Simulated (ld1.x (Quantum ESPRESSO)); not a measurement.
**Pseudopotential generation, with input and output: Mo**

Molybdenum (Mo, Z = 42), core [Ar] 3d10, reference valence 4s2 4p6 4d5 5s1 5p0, valence charge 14. Level asked for: PAW potential, PBEsol, scalar-relativistic, made with ld1.x (Quantum ESPRESSO) 7.5.

## Input
```
 &input
   title='Mo', zed=42., rel=1, dft='PBESOL', iswitch=3,
   config='[Kr] 4d5 5s1 5p0',
   nld=3, rlderiv=2.45, eminld=-7.0, emaxld=5.0, deld=0.02
 /
 &inputp
   pseudotype=3, lpaw=.true., tm=.true., lloc=-1, rcloc=2.00,
   nlcc=.false.,
   which_augfun='PSQ', rmatch_augfun_nc=.true.,
   file_pseudopw='Mo.UPF', file_wfcaegen='ae.wfc', file_wfcncgen='nc.wfc', file_beta='beta', file_chi='chi', file_wfcusgen='us.wfc'
 /
6
4S  1  0   2.00   0.00  1.70  2.15  0.0
5S  2  0   1.00   0.00  1.70  2.15  0.0
4P  2  1   6.00   0.00  1.65  2.25  0.0
5P  3  1   0.00   0.00  1.65  2.25  0.0
4D  3  2   5.00   0.00  1.85  2.20  0.0
4D  3  2   0.00   0.45  1.85  2.20  0.0
 &test
   configts(1)='4s2 4p6 4d5 5s1 5p0'
 /
```

Hardware: 1 CPU thread, shared host.

Command:
```bash
ld1.x < Mo.in > Mo.out
```

## Output
```
     Program LD1 v.7.5
     --------------------------- All-electron run ----------------------------

     Mo
     scalar relativistic calculation

     atomic number is 42.00
     dft =PBESOL   lsd =0 sic =0 latt =0  beta=0.20 tr2=1.0E-14
     Exchange-correlation= PBESOL
                           (   1   4  10   8   0   0   0)
     mesh =1229 r(mesh) = 100.71859 a.u. xmin = -7.00 dx = 0.01250
     1 Ry =  13.60569312 eV, c = 137.03599908

     n l     nl                  e(Ry)          e(Ha)          e(eV)
     1 0     1S 1( 2.00)     -1456.0281      -728.0141    -19810.2720
     2 0     2S 1( 2.00)      -205.6538      -102.8269     -2798.0630
     2 1     2P 1( 6.00)      -183.8881       -91.9441     -2501.9257
     3 0     3S 1( 2.00)       -34.9849       -17.4924      -475.9934
     3 1     3P 1( 6.00)       -27.8537       -13.9268      -378.9688
     4 0     4S 1( 2.00)        -4.7261        -2.3630       -64.3016
     4 1     4P 1( 6.00)        -2.8264        -1.4132       -38.4556
     3 2     3D 1(10.00)       -16.2421        -8.1210      -220.9849
     4 2     4D 1( 5.00)        -0.2770        -0.1385        -3.7689
     5 0     5S 1( 1.00)        -0.3027        -0.1514        -4.1187
     5 1     5P 1( 0.00)        -0.0743        -0.0372        -1.0109

     final scf error:  6.4E-15 reached in  28 iterations

     Etot =   -8092.877416 Ry,   -4046.438708 Ha, -110109.206599 eV

     Ekin =    8343.784045 Ry,    4171.892022 Ha,  113522.965195 eV
     Encl =  -19508.780444 Ry,   -9754.390222 Ha, -265430.479923 eV
     Eh   =    3314.617623 Ry,    1657.308811 Ha,   45097.670196 eV
     Exc  =    -242.498639 Ry,    -121.249320 Ha,   -3299.362067 eV

     normalization and overlap integrals

     s(1S/1S) =  1.000000  <r> =   0.0352  <r2> =    0.0017  r(max) =   0.0229
     s(2S/2S) =  1.000000  <r> =   0.1538  <r2> =    0.0279  r(max) =   0.1303
     s(2P/2P) =  1.000000  <r> =   0.1340  <r2> =    0.0219  r(max) =   0.1041
     s(3S/3S) =  1.000000  <r> =   0.4292  <r2> =    0.2110  r(max) =   0.3819
     s(3P/3P) =  1.000000  <r> =   0.4308  <r2> =    0.2161  r(max) =   0.3771
     s(4S/4S) =  1.000000  <r> =   1.1072  <r2> =    1.3910  r(max) =   0.9874
     s(4P/4P) =  1.000000  <r> =   1.2378  <r2> =    1.7605  r(max) =   1.0643
     s(3D/3D) =  1.000000  <r> =   0.4154  <r2> =    0.2076  r(max) =   0.3206
     s(4D/4D) =  1.000000  <r> =   2.0000  <r2> =    5.0686  r(max) =   1.3838
     s(5S/5S) =  1.000000  <r> =   3.5661  <r2> =   14.6534  r(max) =   2.9295
     s(5P/5P) =  1.000000  <r> =   5.3178  <r2> =   33.6723  r(max) =   4.0545

     ------------------------ End of All-electron run ------------------------

     --------------------- Generating PAW atomic setup --------------------

      Generating local potential from pseudized AE potential:
      Matching radius rcloc =   2.0000

      Local pseudo, rcloc= 1.988 Estimated cut-off energy=     6.35 Ry

      Computing core charge for PAW:

       r > 0.72 : true rho core
       r < 0.72 : rho core = a sin(br)/r    a=  27.12  b=   3.75

      Integrated core pseudo-charge :   6.66
      Wfc-us  4S rcutus= 2.143  Estimated cut-off energy=    12.48 Ry
      Wfc-us  5S rcutus= 2.143  Estimated cut-off energy=    25.53 Ry
      Wfc-us  4P rcutus= 2.253  Estimated cut-off energy=    17.15 Ry
      Wfc-us  5P rcutus= 2.253  Estimated cut-off energy=    32.20 Ry
      Wfc-us  4D rcutus= 2.198  Estimated cut-off energy=    23.85 Ry
      Wfc-us  4D rcutus= 2.198  Estimated cut-off energy=    29.06 Ry

     Required augmentation: PSQ   radius:    2.250000

     Q pseudized with Bessel functions
     Expected ecutrho=     128.1079 due to l1=  2   l2=  2

 %%%%%%%%%%%%%%%%%%%%%%%%%%%%%%%%%%%%%%%%%%%%%%%%%%%%%%%%%%%%%%%%%%%%%%%%%%%%%%
     Error in routine new_paw_hamiltonian (1):
     negative rho
 %%%%%%%%%%%%%%%%%%%%%%%%%%%%%%%%%%%%%%%%%%%%%%%%%%%%%%%%%%%%%%%%%%%%%%%%%%%%%%

     stopping ...
```

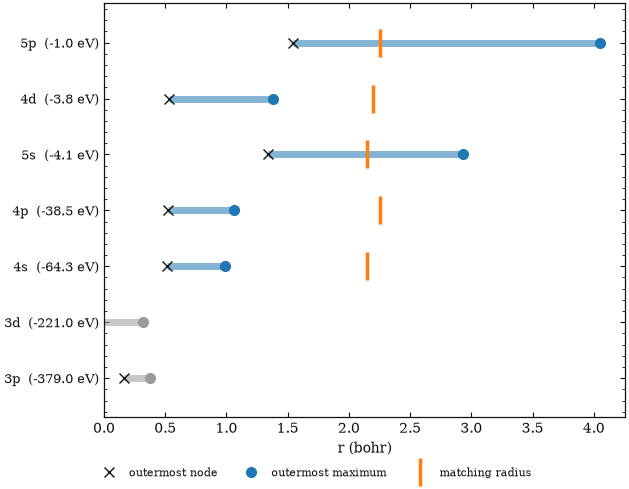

Outer shells of the all-electron reference atom: each bar runs from the outermost node (or the nucleus) to the outermost maximum of u(r); the tick is the radius chosen for the pseudo-wave. Shells without a tick have no pseudo-wave of their own. Levels, nodes and maxima are from ld1.x, scalar-relativistic.

- Radii against the shells: 4s: 2.15 bohr, outside the maximum; 4p: 2.25 bohr, outside the maximum; 5s: 2.15 bohr, between node and maximum; 4d: 2.20 bohr, outside the maximum; 5p: 2.25 bohr, between node and maximum.

## What the run reported

- outcome: ended with an error

## Diagnosis

The generator stopped with the message “new_paw_hamiltonian: negative rho”. In words: the spherical valence density built from the smooth waves and the augmentation charge turned negative at some radius.

Time and hardware: the run behind this lasted 0.21 s of wall time on one thread (processor not recorded).
